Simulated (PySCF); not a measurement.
Run report: CRa, single-point calculation

System: CRa, multiplicity 5.
Method: UHF/jorge-dzp, TDHF (PySCF 2.14.0).

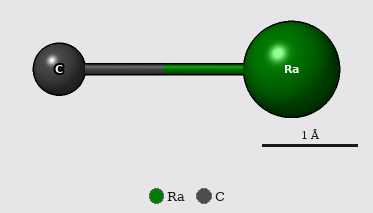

The structure (ball-and-stick view, seen on its broad side). Sticks mark near contacts. Bond lengths as drawn: C–Ra 2.45 Å.

Input:
```python
from pyscf import gto, scf, tdscf

mol = gto.M(
    atom='Ra 0 0 0; C 0 0 2.451',
    basis='jorge-dzp',
    charge=0,
    spin=4,
    verbose=4,
)
mf = scf.UHF(mol)
mf = mf.newton()
mf.kernel()
td = tdscf.TDHF(mf)
td.nstates = 8
td.kernel()
td.analyze()
mf.dip_moment()
print('orbital energies (hartree):', [e[max(0, n-3):n+3].round(4) for e, n in zip(mf.mo_energy, mol.nelec)])
```

Machine: 1 CPU thread, shared host.

Command:
```bash
python input.py
```

What the program printed:
```
PySCF version 2.14.0

[INPUT] verbose = 4
[INPUT] num. atoms = 2
[INPUT] num. electrons = 94
[INPUT] charge = 0
[INPUT] spin (= nelec alpha-beta = 2S) = 4
[INPUT] symmetry False subgroup None
[INPUT] Mole.unit = angstrom
[INPUT] Symbol           X                Y                Z      unit          X                Y                Z       unit  Magmom
[INPUT]  1 Ra     0.000000000000   0.000000000000   0.000000000000 AA    0.000000000000   0.000000000000   0.000000000000 Bohr   0.0
[INPUT]  2 C      0.000000000000   0.000000000000   2.451000000000 AA    0.000000000000   0.000000000000   4.631718731309 Bohr   0.0

nuclear repulsion = 113.996559512754
number of shells = 27
number of NR pGTOs = 173
number of NR cGTOs = 69
basis = jorge-dzp
ecp = {}

******** <class 'pyscf.soscf.newton_ah.SecondOrderUHF'> ********
method = SecondOrderUHF
initial guess = minao
damping factor = 0
level_shift factor = 0
DIIS = <class 'pyscf.scf.diis.CDIIS'>
diis_start_cycle = 1
diis_space = 8
diis_damp = 0
SCF conv_tol = 1e-09
SCF conv_tol_grad = None
SCF max_cycles = 50
direct_scf = True
direct_scf_tol = 1e-13
number electrons alpha = 49  beta = 45
******** <class 'pyscf.scf.uhf.UHF'> Newton solver flags ********
SCF tol = 1e-09
conv_tol_grad = None
max. SCF cycles = 50
direct_scf = True
direct_scf_tol = 1e-13
max_cycle_inner = 12
max_stepsize = 0.05
ah_start_tol = 1e+09
ah_level_shift = 0
ah_conv_tol = 1e-12
ah_lindep = 1e-14
ah_start_cycle = 1
ah_max_cycle = 40
ah_grad_trust_region = 2.5
kf_interval = 4
kf_trust_region = 5
canonicalization = True
Set conv_tol_grad to 3.16228e-05
  alpha nocc = 49  HOMO = -0.191687284168051  LUMO = -0.00800123434844682
  beta  nocc = 45  HOMO = -0.801303252635822  LUMO = -0.228561012646749

WARN: HOMO -0.191687284168051 >= LUMO -0.228561012646749

Initial guess E= -23120.417784303  |g|= 1.88136
macro= 0  E= -23120.4882179685  delta_E= -0.0704337  |g|= 0.00580536  4 KF 13 JK
macro= 1  E= -23120.4882211709  delta_E= -3.20241e-06  |g|= 0.000249107  2 KF 8 JK
macro= 2  E= -23120.4882211709  delta_E= 2.91038e-11  |g|= 8.30281e-06  1 KF 2 JK
Canonicalize SCF orbitals
macro X = 3  E=-23120.4882211709  |g|= 8.30281e-06  total 8 KF 27 JK
converged SCF energy = -23120.4882211709  <S^2> = 6.0042926  2S+1 = 5.0017167

******** <class 'pyscf.tdscf.uhf.TDHF'> for <class 'pyscf.scf.uhf.UHF'> ********
nstates = 8
deg_eia_thresh = 1.000e-03
wfnsym = None
conv_tol = 1e-05
eigh lindep = 1e-12
eigh level_shift = 0
eigh max_cycle = 100

Excitation energies (eV)
[2.32900276 2.32900276 3.39585628 3.39585628 4.53787099 6.12897658
 6.12897658 6.53695723]

** Excitation energies and oscillator strengths **
Excited State   1:      2.32900 eV    532.35 nm  f=0.0000
      49a ->   50a     -0.40330
      49a ->   51a      0.91509
Excited State   2:      2.32900 eV    532.35 nm  f=0.0000
      49a ->   50a      0.91509
      49a ->   51a      0.40330
Excited State   3:      3.39586 eV    365.10 nm  f=0.0052
      49a ->   52a     -0.74791
      49a ->   53a      0.66253
Excited State   4:      3.39586 eV    365.10 nm  f=0.0052
      49a ->   52a     -0.66253
      49a ->   53a     -0.74791
Excited State   5:      4.53787 eV    273.22 nm  f=0.0271
      49a ->   54a      0.99819
Excited State   6:      6.12898 eV    202.29 nm  f=0.0445
      47a ->   54a     -0.13571
      48a ->   52a     -0.17896
      48a ->   53a     -0.25036
      45b ->   47b     -0.76531
      45b ->   48b     -0.27091
      45b ->   52b      0.38621
      45b ->   53b      0.13368
      45b ->   59b     -0.14484
Excited State   7:      6.12898 eV    202.29 nm  f=0.0445
      46a ->   54a      0.13571
      48a ->   52a     -0.25036
      48a ->   53a      0.17896
      45b ->   47b     -0.27091
      45b ->   48b      0.76531
      45b ->   52b      0.13368
      45b ->   53b     -0.38621
      45b ->   60b      0.14484
Excited State   8:      6.53696 eV    189.67 nm  f=0.0291
      46a ->   52a      0.25218
      46a ->   53a     -0.20167
      47a ->   52a     -0.20167
      47a ->   53a     -0.25218
      45b ->   51b      0.78368
      45b ->   54b     -0.35615
      45b ->   58b     -0.15860

** Transition electric dipole moments (AU) **
state          X           Y           Z        Dip. S.      Osc.
  1         0.0000      0.0000      0.0000      0.0000      0.0000
  2         0.0000     -0.0000      0.0000      0.0000      0.0000
  3        -0.1901      0.1622     -0.0000      0.0624      0.0052
  4         0.1622      0.1901     -0.0000      0.0624      0.0052
  5        -0.0000      0.0000     -0.4934      0.2435      0.0271
  6        -0.3944     -0.3749     -0.0000      0.2961      0.0445
  7         0.3749     -0.3944      0.0000      0.2961      0.0445
  8         0.0000      0.0000     -0.4261      0.1816      0.0291

** Transition velocity dipole moments (imaginary part, AU) **
state          X           Y           Z        Dip. S.      Osc.
  1         0.0000      0.0000      0.0000      0.0000      0.0000
  2        -0.0000      0.0000     -0.0000      0.0000      0.0000
  3         0.0226     -0.0193     -0.0000      0.0009      0.0047
  4        -0.0193     -0.0226      0.0000      0.0009      0.0047
  5         0.0000     -0.0000      0.0377      0.0014      0.0057
  6        -0.1304     -0.1239     -0.0000      0.0323      0.0957
  7         0.1239     -0.1304     -0.0000      0.0323      0.0957
  8        -0.0000     -0.0000     -0.1413      0.0200      0.0554

** Transition magnetic dipole moments (imaginary part, AU) **
state          X           Y           Z
  1         0.0000     -0.0000     -0.0000
  2        -0.0000      0.0000      0.0000
  3         0.1848      0.2166     -0.0000
  4         0.2166     -0.1848      0.0000
  5        -0.0000     -0.0000      0.0000
  6        -0.4122      0.4337      0.0000
  7        -0.4337     -0.4122      0.0000
  8         0.0000      0.0000     -0.0000
Dipole moment(X, Y, Z, Debye):  0.00000,  0.00000, -6.30904
orbital energies (hartree): [array([-0.3318, -0.326 , -0.1419,  0.132 ,  0.132 ,  0.1696]), array([-0.7852, -0.7852, -0.4407,  0.0277,  0.122 ,  0.122 ])]
```

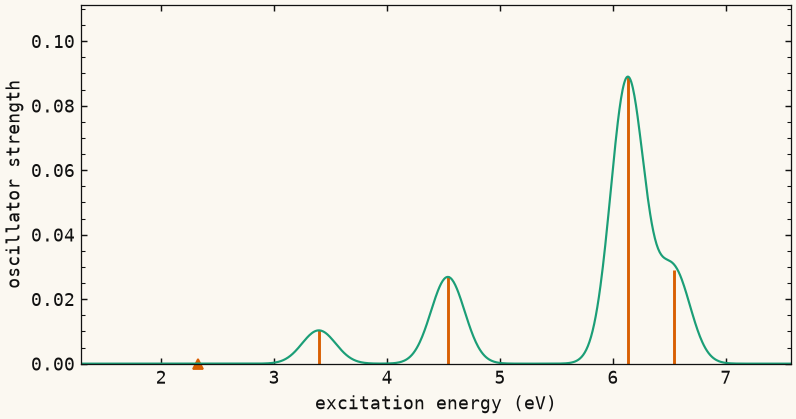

Computed excitations as sticks (degenerate states added up, dark ones marked on the axis), with a Gaussian envelope of 0.35 eV full width at half maximum, scaled to the tallest. Of the 8 states the lowest lies at 2.33 eV (f = 0.000); the strongest line is at 6.13 eV, or 202 nm (f = 0.089, summed over 2 states that lie within 0.004 eV).

Results in brief:

| quantity | value |
| --- | --- |
| outcome | converged |
| SCF energy | −23120.488221 hartree |
| ⟨S²⟩ | 6.004 |
| dipole moment | 6.31 D |
| wall time | 14 s |
